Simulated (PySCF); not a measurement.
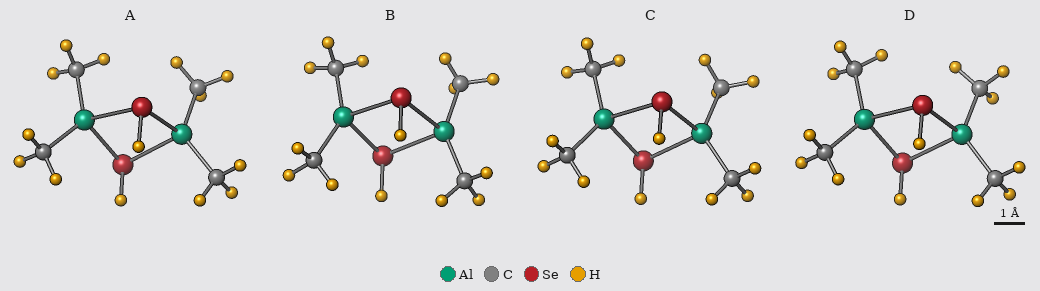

4 geometries from one relaxation of C4H14Al2Se2, in shuffled order. Style: ball-and-stick. Shown at a tilt.

The start comes from GFN2-xTB. Its atoms were then displaced at random by about 0.03 Å.

All numbers below come from PBE0-D3(BJ)/def2-SVP geometry optimisation, gas phase (PySCF 2.14.0, density-fitted response routines). 

Question: Put them in the order of the run, from the start to the converged end.

Answer: B, C, A, D. They are steps 0, 4, 11, 17, at +16.0 kcal/mol, +0.99 kcal/mol, +0.35 kcal/mol relative to the last. Over 17 geometry steps the energy falls by 16.0 kcal/mol. The largest move after the best rigid fit is that of an H atom, 0.71 Å. Largest moves by element: H 0.71 Å, C 0.41 Å, Se 0.26 Å, Al 0.12 Å. Some distances before and after: Al–Se 2.635 → 2.528 Å, C–H 1.014 → 1.103 Å, C–H 1.159 → 1.103 Å, H–Se 1.522 → 1.472 Å. Among the angles between lasting bonds that change: C–Al–C 142.9° → 126.6°, C–Al–Se 95.4° → 105.7°, Al–C–H 117.3° → 110.6°. Among other motions, torsion angles change about Al–C by about 40°.

The PBE0-D3(BJ)/def2-SVP geometry optimisation behind this (22 atoms in its input) took 3.5 min of wall time on 2 threads of AMD EPYC 9R45, with a peak memory of 1.5 GiB. The host was shared with other jobs.
